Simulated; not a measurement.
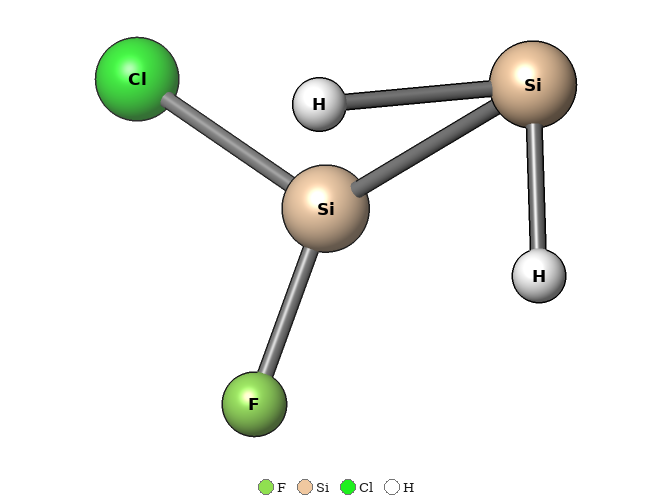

Computed geometry: PBE0-D4/def2-TZVP optimisation. No frequency run is at hand to confirm it as a minimum. Level of theory: RKS PBE0-D4/def2-TZVPP.

### What is the LUMO energy (Kohn–Sham orbital)?

−1.77 eV.

### Give the HOMO energy (Kohn–Sham orbital) at this level.

−7.71 eV.

The PBE0-D4/def2-TZVPP run behind this (6 atoms in its input) took 3.4 s of wall time on 2 threads of Arm Neoverse V1. The host was shared with other jobs. The program was a development build.
